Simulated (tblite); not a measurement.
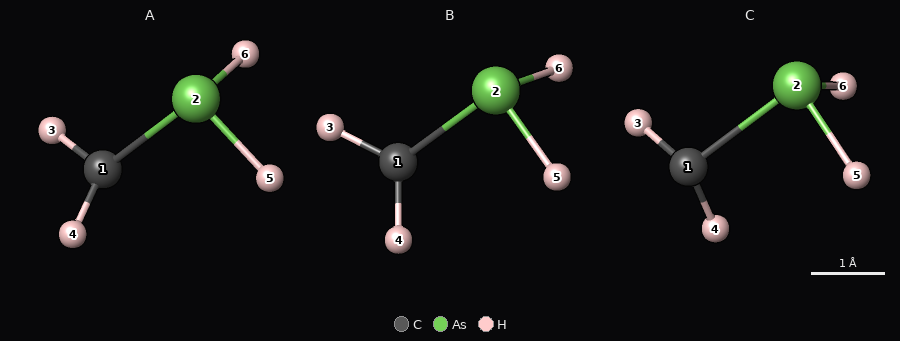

3 geometries from one relaxation of CH4As (multiplicity 2), in shuffled order. The picture is a ball-and-stick view, seen at a tilt.

Method: GFN2-xTB geometry optimisation, gas phase in tblite. 

**Put them in the order of the run, from the start to the converged end.**

C, B, A. They are steps 0, 26, 49, at +47.6 kJ/mol, +7.46 kJ/mol relative to the last. Over 49 geometry steps the energy falls by 47.6 kJ/mol. The atom that moves furthest after the best rigid fit is H4 (0.92 Å). By element the largest moves are H 0.92 Å, C 0.40 Å, As 0.19 Å. Near-neighbour distances that change, for instance: C1–As2 1.955 → 1.879 Å, As2–H5 1.566 → 1.499 Å, As2–H6 1.556 → 1.499 Å, C1–H3 1.108 → 1.082 Å. Among the angles between lasting bonds that change: As2–C1–H3 109.1° → 118.9°, As2–C1–H4 110.1° → 118.9°, H3–C1–H4 108.9° → 113.7°.

Timing: the GFN2-xTB geometry optimisation behind this (6 atoms in its input) took 0.17 s (wall time) on one thread of Arm Neoverse N1, with a peak memory of 0.18 GiB. The host was shared with other jobs.
